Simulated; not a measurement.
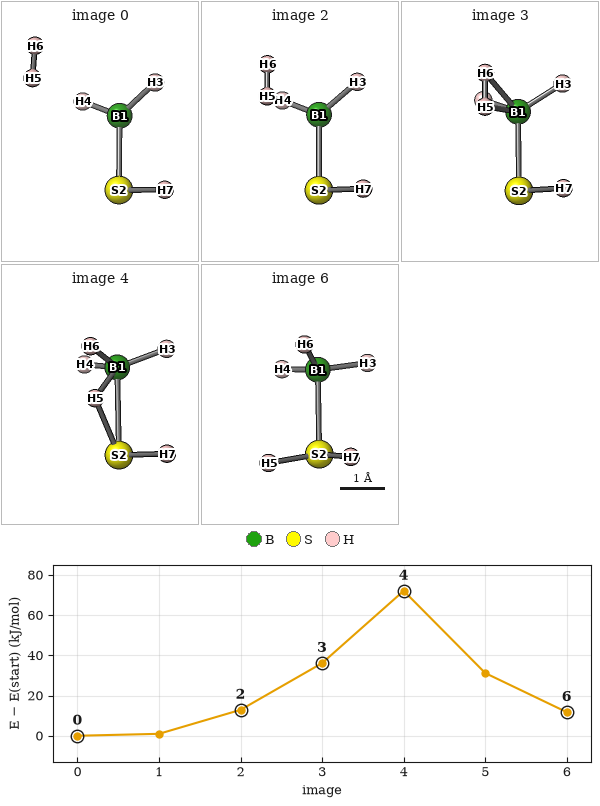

NEB run on BH₅S, made up of BH3S and H2. Images are numbered from 0 (start) to 6 (end). The picture is a ball-and-stick view, seen from a free direction.

All numbers below come from RKS PBE0-D4/def2-SVP.

Input
```yaml
crystal:
  periodic: [false, false, false]
  atoms:
    - {symbol: B, position_ang: [0.100098, -0.161750, -0.914767]}
    - {symbol: S, position_ang: [1.058470, 1.298993, -0.658810]}
    - {symbol: H, position_ang: [-1.084663, -0.116773, -1.018935]}
    - {symbol: H, position_ang: [0.714497, -1.180575, -0.979824]}
    - {symbol: H, position_ang: [-0.175659, -0.748582, 2.123574]}
    - {symbol: H, position_ang: [-0.679998, -1.298098, 2.089797]}
    - {symbol: H, position_ang: [0.067154, 2.206885, -0.641035]}
basis:
  gaussian: {orbitals: def2-SVP}
hamiltonian: {xc: pbe0, dispersion: d4}
neb:
  images: 5
  climbing: true
  max_iterations: 40
  initial_path: idpp
  final_atoms:
    - {symbol: B, position_ang: [-0.345679, -0.749565, -0.236240]}
    - {symbol: S, position_ang: [0.667537, 0.945594, -0.194646]}
    - {symbol: H, position_ang: [-1.053709, -0.554583, -1.194631]}
    - {symbol: H, position_ang: [0.549265, -1.532234, -0.446689]}
    - {symbol: H, position_ang: [1.313613, 0.901850, 0.985441]}
    - {symbol: H, position_ang: [-0.902712, -0.851287, 0.824654]}
    - {symbol: H, position_ang: [-0.228415, 1.840328, 0.262110]}
```

Run as
```bash
dft run in.yaml --threads 2 --pin off --events-out ev --progress --plain --max-ram 4352MiB
```

### What happens along the path, and what is the barrier?

Breaking: H5–H6 (0.75 → 1.20 at the top → 2.83 Å). Forming: B1–H6 (3.31 → 1.27 at the top → 1.20 Å), S2–H5 (3.67 → 1.56 at the top → 1.35 Å). The highest point, image 4, lies 72.1 kJ/mol above the start and 60.3 kJ/mol above the end; the end is at +11.7 kJ/mol relative to the start. The band converged in 15 iterations. The largest component of the band force went from 3.6 to 0.035 eV/Å. The climbing image converged on the top of the path. Its curvatures weren't checked. The largest force component is 0.39 eV/Å at the start and 0.25 eV/Å at the end; unless such forces sit on atoms held in place, that end is no minimum, and the barrier measured from it can be far off.

Limits of the set-up: the start holds two separate molecules, 3.1 Å apart at their closest, whose relative position is a soft coordinate.

Cost: 76 s on 2 threads of Arm Neoverse V1, on a shared host.
